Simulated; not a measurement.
# Swapping H for NH2 on Si: the HOMO–LUMO gap

Gas-phase molecules. On one Si centre that keeps CH3, n of the H ligands are replaced by NH2. The HOMO–LUMO gap y in eV at wB97M-V/def2-TZVPP. Shapes: PBE0-D4/def2-TZVP. Flexible molecules stand in one conformer, not always the lowest. Programs: an electronic-structure code.

```
      molecule  n  y (eV)
     SiH3(CH3)  0   13.64
SiH2(CH3)(NH2)  1   11.69
SiH(CH3)(NH2)2  2       ?
 Si(CH3)(NH2)3  3   11.30
```

Question: Fit y = c + s·n to the known rows and predict SiH(CH3)(NH2)2.

Answer: 
1. Means of the 3 rows: n = 1.33333, y = 12.210.
2. Σ(Δn)² = 4.6667, Σ(Δn·Δy) = -3.25, so the slope is -3.25/4.6667 = -0.69642.
3. Intercept: 12.210 − (-0.69642) × 1.33333 = 13.139. The largest residual of the fit is 0.75.
4. SiH(CH3)(NH2)2: 13.139 + (-0.69642) × 2 = 11.75 eV.

The run gave 11.81 eV, so the prediction is off by -0.06 eV, within the largest residual. The steps per swap are uneven (-1.95, +0.12, -0.51), so a line is a poor model. Other levels give for SiH(CH3)(NH2)2: PBE-D4/def2-TZVPP 5.87; PBE0-D4/def2-TZVPP 8.08; wB97X-V/def2-TZVPP 12.37 eV. Orbital gaps aren't excitation energies, and the LUMO depends on the basis. The series isn't monotonic at this level.

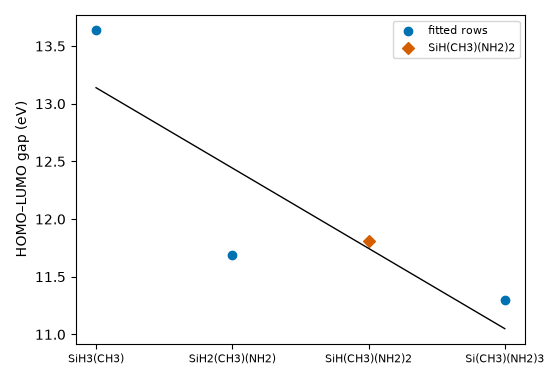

The fitted line, with the withheld member.

Cost: 16 timed runs behind this (inputs of 8 to 14 atoms) took 0.7 to 11 s of wall time each (median 2.8 s), on 2 to 4 threads of Arm Neoverse V2 or Intel Xeon at 2.8 GHz (where recorded). Among them: PBE-D4/def2-TZVPP single point (4 runs), 0.75 to 2.9 s each; wB97M-V/def2-TZVPP single point (4 runs), 2.7 to 11 s each. This isn't a like-for-like benchmark. Some hosts were shared, so the times are rough. The program was a development build.
